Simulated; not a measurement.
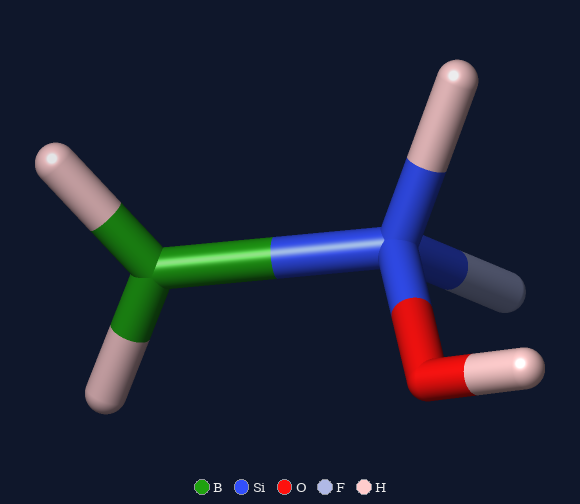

The picture shows a molecular structure as a stick model.

Computed geometry: PBE0-D4/def2-TZVP optimisation. No frequency run is at hand to confirm it as a minimum.

Q: Give the formula.

A: BFH₄OSi, 8 atoms: 1 boron, 1 fluorine, 4 hydrogen, 1 oxygen and 1 silicon.

Q: Does it have rings?

A: It has no ring.

Q: How many atoms are distinct by symmetry?

A: 8: 1 B, 1 Si, 1 O, 1 F, 1 H, 1 H, 1 H, 1 H.

Q: Name some functional groups or characteristic bonds that it holds.

A: Among them: Si–H bond, Si–O bond, B–H bond.

Q: Give a SMILES string for it.

A: B[Si@@H](O)F

Time and hardware: the PBE0-D4/def2-TZVP relaxation behind this (8 atoms in its input) took 2.3 min of wall time on 2 threads of Arm Neoverse V1. The host was shared, and the program was a development build.
